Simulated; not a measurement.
# Calculations on ZrPH4OCl3

Part 1: Relaxation

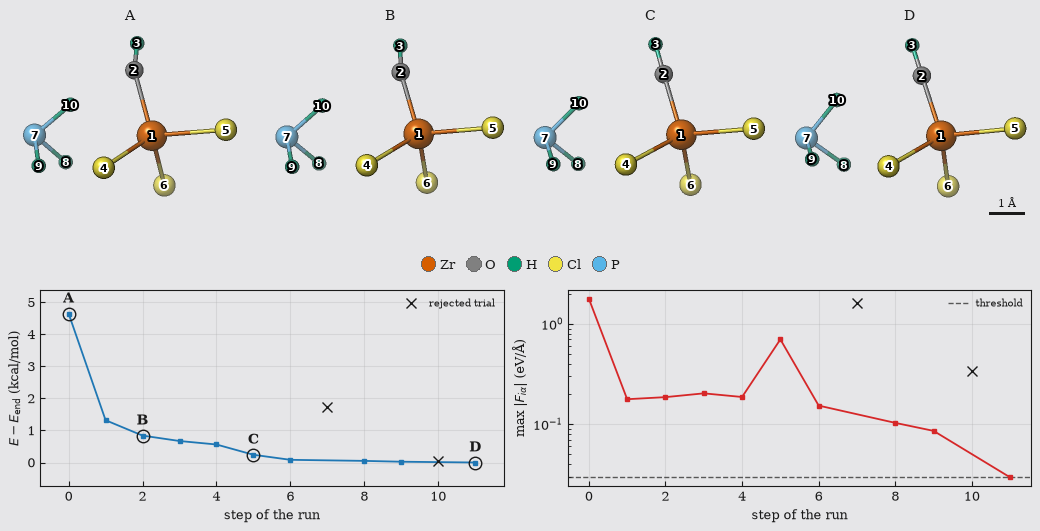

Frames of a relaxation of ZrPH$_{4}$OCl$_{3}$, marked on the history of the run. A ball-and-stick model, seen at a tilt.

The run was meant to prepare an end point of a later path (reaction) calculation, from a guessed geometry; whether the relaxed structure still is that end point isn't judged here.

Computed with RKS BLYP-D4/def2-SVP. Set-up: no spin polarisation; force threshold 0.03 eV/Å; at most 50 steps.

What happens along the run?

H10 moves most after the best rigid fit: 0.52 Å. By element the largest moves are H 0.52 Å, P 0.31 Å, Cl 0.29 Å, Zr 0.28 Å, O 0.27 Å. Among the contacts that change: Zr1–H10 2.793 → 3.564 Å, Zr1–O2 2.010 → 1.907 Å, P7–H10 1.429 → 1.441 Å, Zr1–Cl5 2.356 → 2.364 Å. Bond angles that change, for instance: Zr1–O2–H3 150.9° → 177.9°, Cl5–Zr1–Cl6 103.7° → 108.6°, O2–Zr1–Cl6 114.4° → 110.3°. The energy falls by 4.65 kcal/mol in 9 accepted moves (11 points after the start). The largest force component goes from 1.8 to 0.029 eV/Å. The line search rejected the trial steps at points 7, 10 of the run, counted from 0. The run took 24 s on 4 threads of Intel(R) Xeon(R) CPU @ 2.80GHz (Skylake/Cascade Lake), with other jobs on the host, peak memory 0.24 GiB. From step 0 to 2: P and H atoms move most (0.26 Å), energy −3.81 kcal/mol. From step 2 to 5: H3 moves most (0.20 Å), energy −0.60 kcal/mol. From step 5 to 11: H8 moves most (0.19 Å), energy −0.24 kcal/mol.

| step | E − E(0), kcal/mol | largest force component, eV/Å | note |
| --- | --- | --- | --- |
| 0 | 0.00 | 1.7861 |  |
| 1 | -3.33 | 0.1773 |  |
| 2 | -3.81 | 0.1860 |  |
| 3 | -3.98 | 0.2029 |  |
| 4 | -4.08 | 0.1866 |  |
| 5 | -4.41 | 0.7010 |  |
| 6 | -4.56 | 0.1531 |  |
| 7 | -2.91 | 1.6068 | rejected |
| 8 | -4.60 | 0.1030 |  |
| 9 | -4.62 | 0.0857 |  |
| 10 | -4.61 | 0.3413 | rejected |
| 11 | -4.65 | 0.0294 |  |

Limits of the set-up: the start holds two separate molecules, 2.2 Å apart at their closest, whose relative position is a soft coordinate.

Part 2: Relaxation

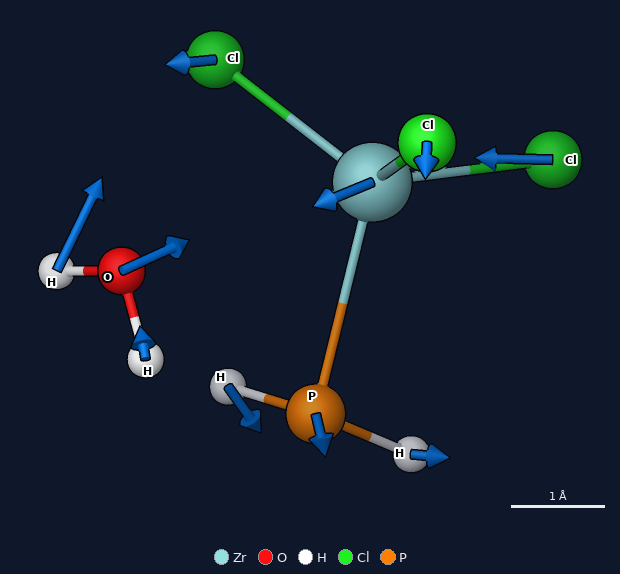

A relaxation of ZrPH$_{4}$OCl$_{3}$. The starting structure is drawn; blue arrows show the displacements, 2 times their true length. The two geometries are superimposed by the best rigid fit.

The picture is a ball-and-stick view, seen at a tilt.

The run was meant to prepare an end point of a later path (reaction) calculation, from a guessed geometry; whether the relaxed structure still is that end point isn't judged here.

All numbers below come from RKS BLYP-D4/def2-SVP. Set-up: no spin polarisation; force threshold 0.03 eV/Å; at most 50 steps.

### What happened in the run?

The energy falls by 0.460 eV in 13 geometry steps. The largest force component goes from 0.6 to 0.016 eV/Å. The forces were under the threshold at step 9 (counted from 0), but the run went on from there. The largest move after the best rigid fit is that of an H atom, 0.57 Å. Largest moves by element: H 0.57 Å, O 0.48 Å, Cl 0.43 Å, Zr 0.40 Å, P 0.25 Å. Some distances before and after: O–Zr 3.255 → 2.377 Å, H–Zr 3.644 → 2.933 Å, H–Zr 3.495 → 2.991 Å, P–Zr 2.583 → 2.650 Å. New bonds form, among them: O–Zr (3.26 → 2.38 Å). Bond angles that change, for instance: Cl–Zr–Cl 108.3° → 100.7°, Cl–Zr–P 110.1° → 117.4°, Cl–Zr–P 105.0° → 97.8°.

Limits of the set-up: the start holds two separate molecules, 2.6 Å apart at their closest, whose relative position is a soft coordinate.

Part 3: Path

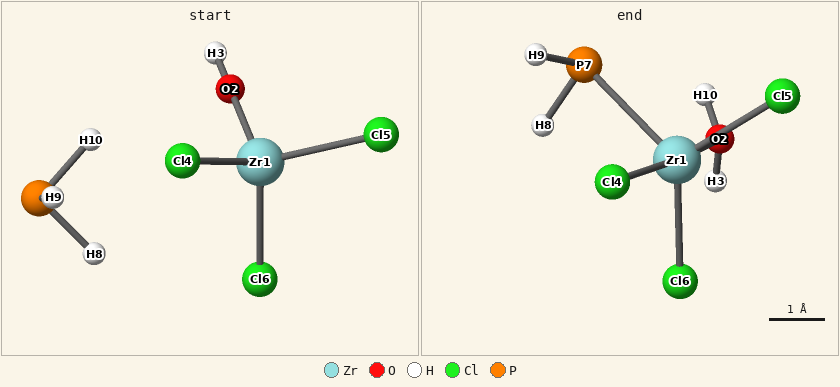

The two relaxed end points of a path for ZrPH4OCl3, made up at the start of ZrHOCl$_{3}$ and PH3. Style: ball-and-stick. Shown from a free direction.

The calculation used RKS BLYP-D4/def2-SVP.

Run with 5 movable images; climbing image; force threshold 0.05 eV/Å; iteration limit 60.

Start:
```xyz
10

Zr   -0.2403    0.2411   -0.1164
O    -0.3231    0.1784    1.7873
H    -0.3896    0.1213    2.7531
Cl    2.0089    0.4379   -0.8378
Cl   -1.4406    2.1433   -0.8432
Cl   -1.2496   -1.6913   -1.0457
P     1.8637   -3.1853    1.5321
H     0.7606   -3.4115    0.6334
H     2.5317   -2.3157    0.5979
H     1.1940   -2.0820    2.1738
```

End:
```xyz
10

Zr    0.3046   -0.3377   -0.1343
O    -0.6198   -0.5944    2.0400
H    -1.4280   -1.1463    2.0898
Cl    1.3163   -0.5192   -2.2596
Cl    0.6296    1.9443    0.4057
Cl   -1.8482   -1.3129   -0.5794
P     2.0508   -1.8002    1.2197
H     1.3082   -2.9870    0.8583
H     3.0430   -1.9807    0.1985
H    -0.0408   -0.8298    2.7959
```

What barrier does the band find between them, and by what path?

Answer. The highest point, image 3, lies 122.1 kJ/mol above the start and 41.2 kJ/mol above the end; the end is at +80.9 kJ/mol relative to the start. Breaking: P7–H10 (1.44 → 1.74 at the top → 2.79 Å). Forming: O2–H10 (2.75 → 1.21 at the top → 0.98 Å), Zr1–P7 (4.35 → 2.81 at the top → 2.65 Å). The band converged in 20 iterations. The largest component of the band force went from 11 to 0.03 eV/Å. The climbing image converged on the top of the path. Its vibrational analysis gives one imaginary mode (983i cm⁻¹), as a transition state must have.

Energies of the converged images:

| image | path (Å) | E (kJ/mol) |
| --- | --- | --- |
| 0 | 0.00 | 0.0 |
| 1 | 0.83 | 13.7 |
| 2 | 1.65 | 108.3 |
| 3 | 2.48 | 122.1 |
| 4 | 4.04 | 91.2 |
| 5 | 5.59 | 84.1 |
| 6 | 7.15 | 80.9 |

The geometry at the top of the path:

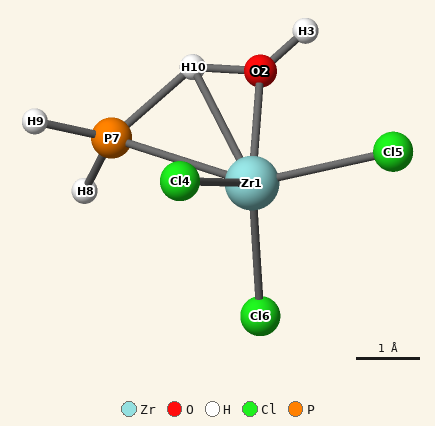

Limits of the set-up: the start holds two separate molecules, 2.7 Å apart at their closest, whose relative position is a soft coordinate.

The run took 2.9 min on 4 threads of Intel(R) Xeon(R) CPU @ 2.80GHz (Skylake/Cascade Lake) (shared host), peak memory 0.24 GiB.
